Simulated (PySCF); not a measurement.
Input

```
{"job": {"kind": "uv", "xc": "B3LYP", "basis": "def2-SVPD", "nstates": 8, "ntriplets": 3}, "charge": 0, "multiplicity": 1}
C      2.760960    -0.676593     0.142142
C      2.282248     0.299328    -0.604968
C      0.827764     0.549532    -0.856923
O      0.016149    -0.412272    -0.244579
Si    -1.549767    -0.229048     0.146688
N     -1.701423     1.180330     1.128085
O     -1.978994    -1.665233     0.796762
O     -2.547647     0.039614    -1.106942
H      2.099933    -1.375904     0.623914
H      3.817291    -0.814121     0.295259
H      2.937703     1.006521    -1.095908
H      0.563694     1.550309    -0.491275
H      0.638398     0.541852    -1.939433
H     -2.619551     1.518996     1.356702
H     -1.075756     1.306646     1.905411
H     -1.324173    -2.154024     1.286255
H     -3.153826    -0.653904    -1.351100
```

Command:

```sh
OMP_NUM_THREADS=1 python probes_run.py task.json out
```

Geometry: GFN2-xTB.

All numbers below come from B3LYP/def2-SVPD, SCF density, gas phase in PySCF 2.14.0.

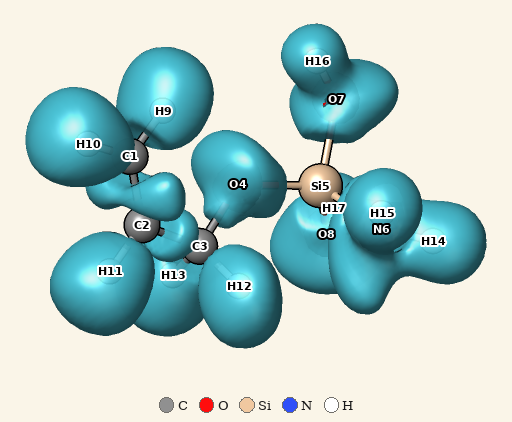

C3H9NO3Si. Isosurface of the ELF at 0.75 (cyan), seen at a tilt. Core shells and regions of very low density are left out.

Describe the localisation domains.

Answer. The surface consists of two regions between bonded C–C atoms (shared pairs), five regions around hydrogen nuclei, one region on O in which the atom's valence shell and bonds are merged, one joined region spread over several atoms (H, N), in which their bonds and any lone pairs are merged and two joined regions spread over several atoms (H, O), in which their bonds and any lone pairs are merged.

Values along some short contacts:
C–C (1.32 Å): the ELF peaks at about 0.90 between the atoms: a short, multiple covalent bond. C–O (1.40 Å): the ELF peaks at about 0.90 between the atoms: a polar covalent bond.

Run time: the TDDFT B3LYP/def2-SVPD run behind this (17 atoms in its input) took 66 s of wall time on one thread of Arm Neoverse V2, with a peak memory of 1 GiB. The host was shared, so the time is rough.
